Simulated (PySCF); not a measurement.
**Run report: C$_{3}$H$_{5}$AlF$_{2}$, spin–spin coupling calculation**

System: C$_{3}$H$_{5}$AlF$_{2}$.
Method: PBE0/def2-TZVP indirect spin-spin coupling, non-relativistic, gas phase (PySCF 2.14.0).

The geometry comes from this level: GFN2-xTB. It belongs to a series of runs on one base structure; here: PBE0/def2-TZVP; conv 1e-06.

Figures and captions count atoms from 1; the log counts them from 0 in places.

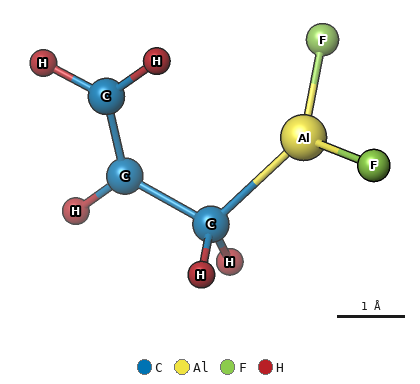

*The input geometry (ball-and-stick view, seen at a tilt). Sticks mark near contacts.*

## Input file
```
{"job": {"kind": "j", "xc": "PBE0", "basis": "def2-TZVP", "scf": {"conv": 1e-06}}, "charge": 0, "multiplicity": 1}
C     -1.517728     0.234075     0.723986
C     -0.962589    -0.368105    -0.308880
C      0.505067    -0.628270    -0.424539
Al     1.497399     0.555062     0.836963
F      2.785091    -0.032920     1.688155
F      1.210075     2.169900     1.017989
H     -2.577990     0.384366     0.826066
H     -0.888913     0.609838     1.531723
H     -1.576067    -0.724478    -1.128079
H      0.815112    -0.524892    -1.468942
H      0.715967    -1.671905    -0.160724
```

The first line tells a small driver script what to run in PySCF; the rest is the geometry in Å.

Run on 1 CPU thread, shared host.

Launch command:
```bash
OMP_NUM_THREADS=1 python <driver script> task.json out
```

## Output
```
final grid: 95584 points
cycle   1  E = -559.1266163950  dE =  3.945e-01  |g| = 8.991e-01  |ddm| = 2.684e+00
cycle   2  E = -558.9353134080  dE =  1.913e-01  |g| = 1.474e+00  |ddm| = 1.156e+00
cycle   3  E = -559.2646525493  dE = -3.293e-01  |g| = 9.884e-02  |ddm| = 6.961e-01
cycle   4  E = -559.2667112686  dE = -2.059e-03  |g| = 3.925e-02  |ddm| = 9.305e-02
cycle   5  E = -559.2670666488  dE = -3.554e-04  |g| = 8.065e-03  |ddm| = 2.960e-02
cycle   6  E = -559.2670794869  dE = -1.284e-05  |g| = 3.447e-03  |ddm| = 6.681e-03
cycle   7  E = -559.2670824463  dE = -2.959e-06  |g| = 6.906e-04  |ddm| = 2.503e-03
cycle   8  E = -559.2670825536  dE = -1.073e-07  |g| = 2.276e-04  |ddm| = 6.271e-04
converged SCF energy = -559.2670825536

Indirect spin-spin couplings (Hz)
  i      j    bonds     total        FC       PSO       DSO        SD
  0 C    1 C    1     74.795    83.532    -8.883     0.146         -
  0 C    2 C    2      4.841     5.267    -0.389    -0.038         -
  0 C    3 Al   3      1.283     0.986     0.253     0.045         -
  0 C    5 F    4     -3.245    -2.463    -0.731     0.070    -0.121
  0 C    6 H    1    157.161   156.091     0.451     0.620         -
  0 C    7 H    1    135.244   133.577     0.850     0.816         -
  0 C    8 H    2      3.889     5.542    -1.113    -0.539         -
  0 C    9 H    3     10.721    10.879     0.305    -0.464         -
  0 C   10 H    3      5.201     5.435     0.059    -0.292         -
  1 C    2 C    1     34.954    35.994    -1.249     0.209         -
  1 C    3 Al   2     -9.003    -8.927    -0.112     0.035         -
  1 C    4 F    3      0.886     1.138    -0.000    -0.259     0.007
  1 C    5 F    3     -2.316    -2.229     0.173    -0.063    -0.197
  1 C    6 H    2     -0.915     0.845    -1.204    -0.556         -
  1 C    7 H    2     -2.187    -0.283    -1.509    -0.394         -
  1 C    8 H    1    148.325   147.296     0.202     0.826         -
  1 C    9 H    2     -7.721    -7.549    -0.074    -0.098         -
  1 C   10 H    2     -8.492    -8.576     0.168    -0.084         -
  2 C    3 Al   1    144.115   146.174    -2.215     0.156         -
  2 C    4 F    2     19.067    21.682    -3.510    -0.166     1.062
  2 C    5 F    2     13.060    14.446    -2.109    -0.210     0.933
  2 C    6 H    3     15.326    15.480     0.323    -0.478         -
  2 C    7 H    3     10.876    11.070    -0.261     0.067         -
  2 C    8 H    2      4.170     4.313     0.121    -0.263         -
  2 C    9 H    1    117.884   115.436     1.633     0.815         -
  2 C   10 H    1    118.487   115.998     1.650     0.839         -
  3 Al   4 F    1   -316.408  -216.580  -103.621     0.319     3.474
  3 Al   5 F    1   -305.213  -205.321  -103.902     0.336     3.674
  3 Al   6 H    4     -2.870    -2.842     0.203    -0.231         -
  3 Al   7 H    4      0.554     0.578    -0.585     0.561         -
  3 Al   8 H    3     27.852    27.881     0.264    -0.293         -
  3 Al   9 H    2     -5.310    -5.251    -0.034    -0.025         -
  3 Al  10 H    2    -17.436   -17.195    -0.271     0.030         -
  4 F    5 F    2   -127.998   -48.857   -87.568    -1.302     9.730
  4 F    6 H    5     -0.811    -0.386     0.666    -1.056    -0.035
  4 F    7 H    5     -0.303     0.509    -0.320    -0.372    -0.120
  4 F    8 H    4      9.106     9.306     0.942    -1.210     0.068
  4 F    9 H    3      0.270     1.144     0.255    -1.017    -0.112
  4 F   10 H    3     -5.146    -4.227    -0.699    -0.012    -0.209
  5 F    6 H    5      0.538     0.878     0.298    -0.574    -0.063
  5 F    7 H    5      5.967     6.646    -2.067     1.361     0.027
  5 F    8 H    4      7.167     7.566     0.509    -0.981     0.074
  5 F    9 H    3     -1.575    -1.003     0.302    -0.829    -0.045
  5 F   10 H    3      2.152     2.558     1.000    -1.728     0.323
  6 H    7 H    2     -0.847    -0.631     2.873    -3.089         -
  6 H    8 H    3      7.530     7.869     0.435    -0.775         -
  6 H   10 H    4     -4.714    -4.357     1.218    -1.576         -
  7 H    8 H    3     14.477    15.580     2.026    -3.129         -
  7 H    9 H    4     -1.443    -1.077     1.178    -1.543         -
  7 H   10 H    4     -3.931    -3.816     0.529    -0.643         -
  8 H    9 H    3      5.961     5.846     0.208    -0.093         -
  8 H   10 H    3      2.986     3.107     0.948    -1.070         -
  9 H   10 H    2    -18.059   -18.299     2.142    -1.901         -
```

## Results in brief

- outcome: converged
- total energy: −559.267083 hartree
- HOMO: −7.83 eV
- LUMO: −0.62 eV
- dipole moment: 2.65 D
- wall time: 54 s
- peak memory: 0.87 GiB

## Remarks

Settings noted for this run: PBE0/def2-TZVP; conv 1e-06.

Hardware: one thread of Arm Neoverse N1. The machine was shared with other jobs.
